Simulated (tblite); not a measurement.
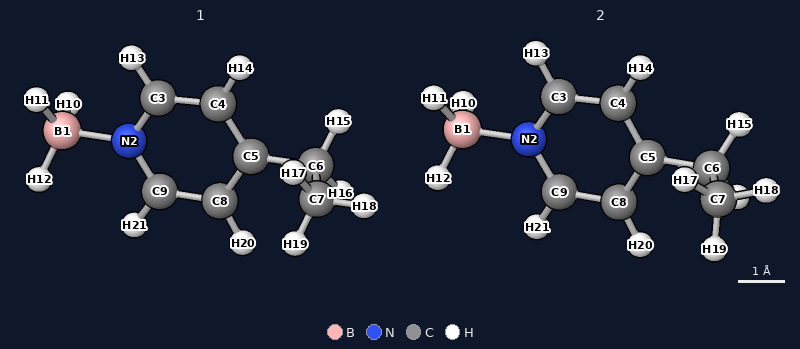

Two geometries of C$_{7}$H$_{12}$BN, drawn at one scale. One is the start of a relaxation, the other its converged end. A ball-and-stick model, seen at a tilt.

All numbers below come from GFN2-xTB geometry optimisation, gas phase (tblite 0.8.0). 

Question: Which geometry has the lower energy?

Answer: Structure 1 is the relaxed one. After 63 geometry steps the energy has fallen by 9.83 kcal/mol. The largest move after the best rigid fit is that of H19, 0.44 Å. By element the largest moves are H 0.44 Å, C 0.11 Å, N 0.05 Å, B 0.03 Å. Near-neighbour distances that change, for instance: C6–H15 1.136 → 1.091 Å, C6–C7 1.497 → 1.531 Å, C3–H13 1.108 → 1.079 Å, N2–C3 1.358 → 1.331 Å. Among the angles between lasting bonds that change: H10–B1–H12 105.0° → 111.3°, N2–B1–H11 113.9° → 108.0°, H10–B1–H11 105.6° → 111.1°. Among other motions, torsion angles change about C6–C7 by about 20°.

Run time: the GFN2-xTB geometry optimisation behind this (21 atoms in its input) took 0.49 s of wall time on one thread of Arm Neoverse V1, with a peak memory of 0.16 GiB. The host was shared with other jobs.
